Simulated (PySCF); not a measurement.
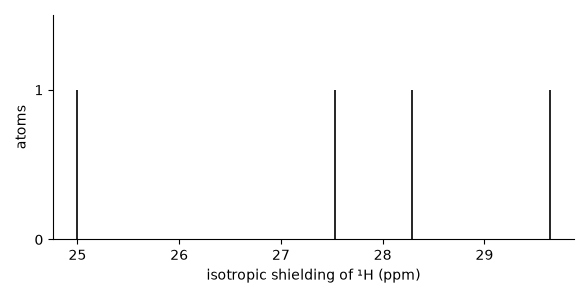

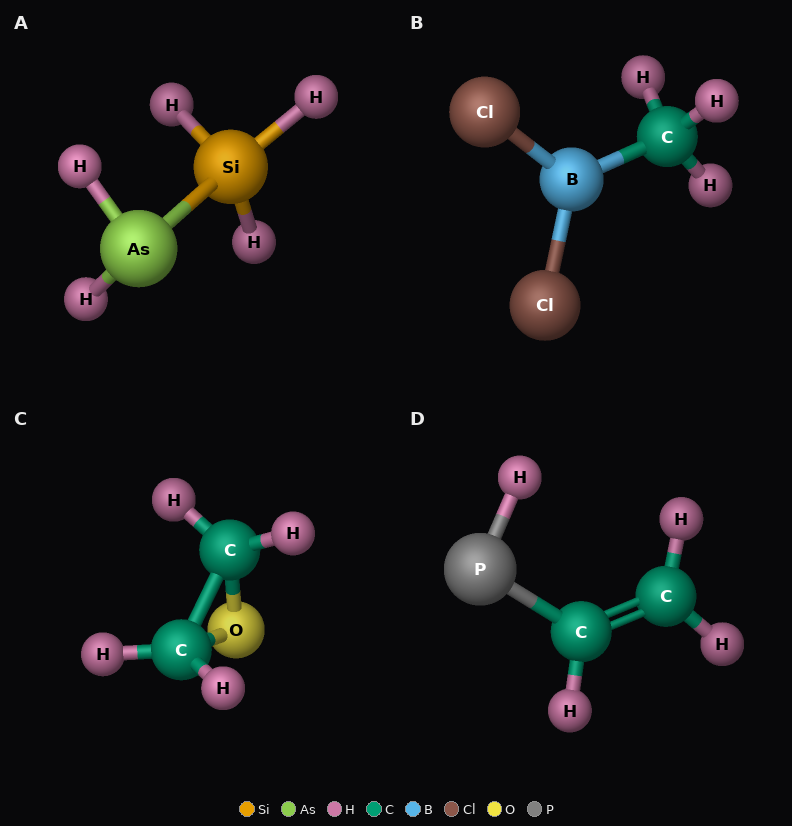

The sticks are computed shieldings of one of the molecules, for one fixed geometry (GFN2-xTB) without averaging over rotations. Low shielding means a high chemical shift. Method: GIAO PBE0/pcSseg-1 NMR shielding, non-relativistic, gas phase (PySCF 2.14.0).

Question: Which molecule gives this pattern?

Answer: D, `C=C[PH-]`. Its 4 H atoms give lines at 24.99, 27.53, 28.29, 29.64 ppm.

The geometry is semi-empirical. Around P such bond lengths and angles can be off by a tenth of an ångström or more and by several degrees, and values that hang on the shape move with them.

Time and hardware: 4 timed runs behind this (PBE0/pcSseg-1 NMR shielding; inputs of 7 atoms) took 5.6 to 11 s of wall time each, on one thread (processor not recorded).
